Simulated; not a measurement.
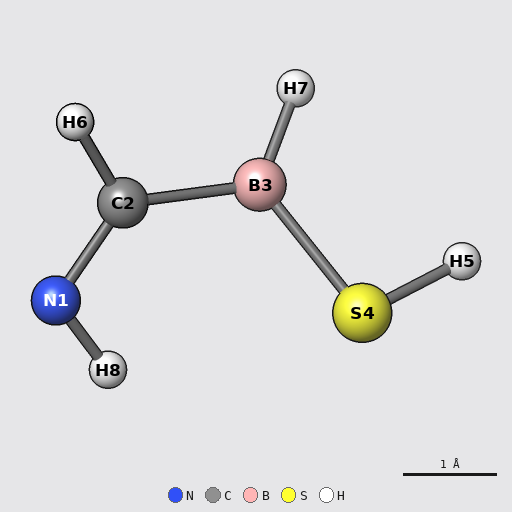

The atoms are numbered. The geometry was computed by an optimisation with PBE-D4/def2-SVP. No frequency run is at hand to confirm it as a minimum.

Give these bond angles: C2–N1–H8, N1–C2–B3, N1–C2–H6, B3–C2–H6, C2–B3–S4, C2–B3–H7, S4–B3–H7, B3–S4–H5.

```tsv
angle	degrees
C2–N1–H8	109.3
N1–C2–B3	127.0
N1–C2–H6	115.2
B3–C2–H6	117.7
C2–B3–S4	117.7
C2–B3–H7	122.1
S4–B3–H7	120.3
B3–S4–H5	97.8
```

Cost: the run behind this (8 atoms in its input) took 28 s of wall time on 2 threads of Arm Neoverse V1. The host was shared, and the program was a development build.
